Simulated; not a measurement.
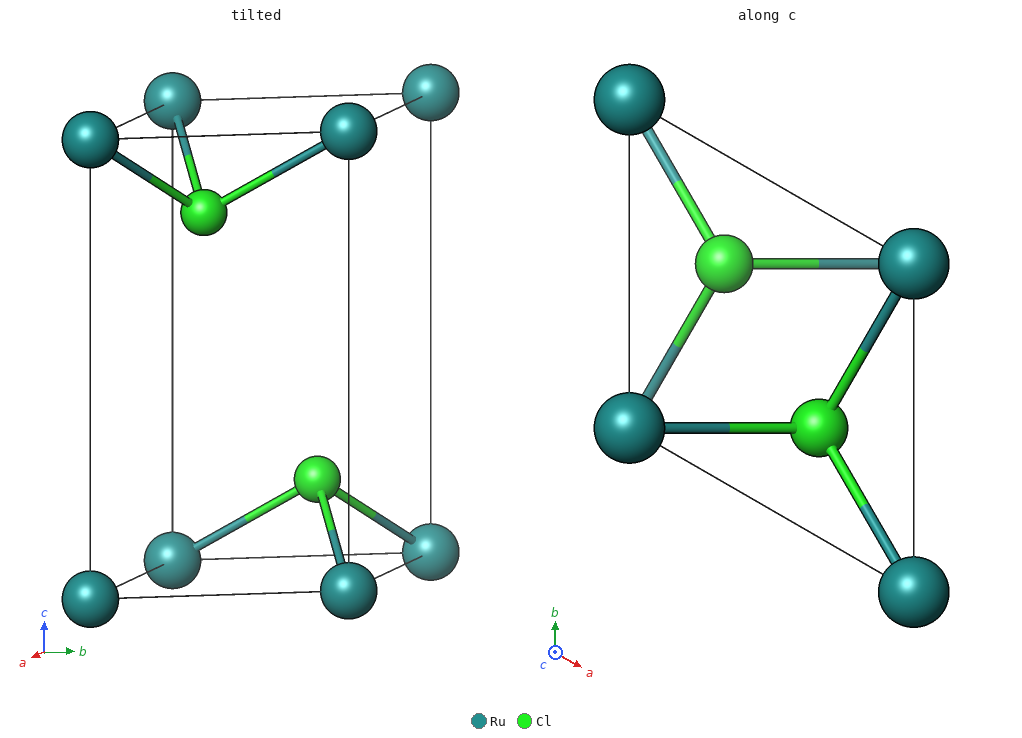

The figure gives a ball-and-stick picture of the atoms, viewed slightly off an axis and along the c axis. Atoms at the boundary of the conventional unit cell (the box) are drawn once for each face, edge or corner they touch.

RuCl₂, cadmium iodide (CdI₂, 1T) type, space group P-3m1 (No. 164), a = 3.599 Å, b = 3.599 Å, c = 6.342 Å, α = 90.00°, β = 90.00°, γ = 120.00°. The model was built from a structure type filled with these elements by a generator (whether the compound takes this form wasn't checked). Earlier steps of the study, as a rule a relaxation of our own, may have changed the cell and positions, so they can lie some per cent off the listed ones. A calculation with the program used it as input.

This one geometry was computed with an electronic-structure code (DFT, plane waves, PAW) at six levels of theory: HSE06, PBE with spin-orbit coupling, r2SCAN, LDA, PBEsol and PBE.

### Which level gives the highest pressure at this volume, and what does that say about its equilibrium volume?

Highest: PBE with spin-orbit coupling (0.1 GPa), r2SCAN (-0.3 GPa) and PBE (0.0 GPa), which points to the largest equilibrium volume. Lowest, with the smallest volume: LDA (-6.2 GPa). Levels within 0.5 GPa of each other can't be told apart.

### How does the band gap change with the level of theory?

LDA: a gap of 0.92 eV on the k-mesh; PBEsol: a gap of 1.00 eV on the k-mesh; PBE: a gap of 1.07 eV, indirect; PBE with spin-orbit coupling: a gap of 1.08 eV on the k-mesh; r2SCAN: a gap of 1.53 eV on the k-mesh; HSE06: a gap of 3.04 eV on the k-mesh.

### Collect the results in a table.

| level | cutoff (eV) | k-mesh of the run's cell | gap (eV) | pressure (GPa) |
| --- | --- | --- | --- | --- |
| HSE06 | 420 | 6×6×4 | 3.04 | -0.7 |
| PBE with spin-orbit coupling | 420 | 12×12×6 | 1.08 | 0.1 |
| r2SCAN | 500 | 12×12×6 | 1.53 | -0.3 |
| LDA | 420 | 12×12×6 | 0.92 | -6.2 |
| PBEsol | 420 | 12×12×6 | 1.00 | -3.8 |
| PBE | 420 | 12×12×6 | 1.07 | 0.0 |

Gaps are taken on the k-mesh, the band path or extra points of each run.

Wall time of the runs with 3 atoms in the input: LDA single point, 4 s; PBEsol single point, 4.2 s; r2SCAN single point, 9.6 s; PBE single point, 25 s; PBE single point with spin-orbit coupling, 34 s; HSE06 single point, 35 s. They ran on 2 threads of Arm Neoverse V2. Launch command: `dft run input.yaml --threads 2 --pin off --max-ram 2662MiB --backend cpu --events-out ev --progress --plain --runs-dir out`. Each time covers all that its run computed. The hosts were shared, so the times are rough. The program was a development build.
